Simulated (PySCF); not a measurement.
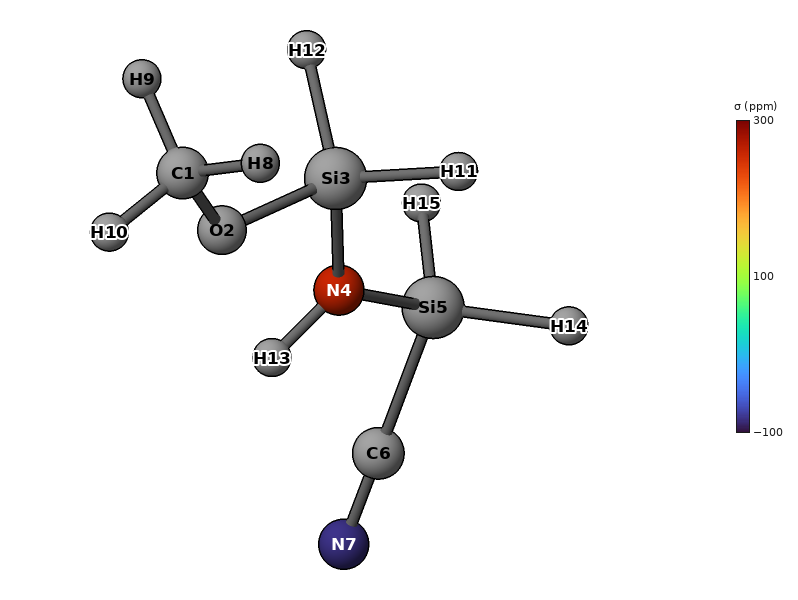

Atoms are coloured by their isotropic NMR shieldings (N only, the others grey). The geometry was computed by an optimisation with PBE0-D3(BJ)/def2-SVP. No frequency run is at hand to confirm it as a minimum. Properties computed with GIAO PBE0/pcSseg-1 NMR shielding, non-relativistic, IEF-PCM acetonitrile (PySCF 2.14.0).

Give the isotropic NMR shieldings of the N atoms atom by atom.

| atom | σ (ppm) |
| --- | --- |
| N4 | 260.8 |
| N7 | −82.4 |

Cost: the PBE0/pcSseg-1 NMR shielding run behind this (15 atoms in its input) took 16 s on one thread of Intel Xeon 6975P-C, with a peak memory of 0.92 GiB. The host was shared with other jobs, which can slow a run.
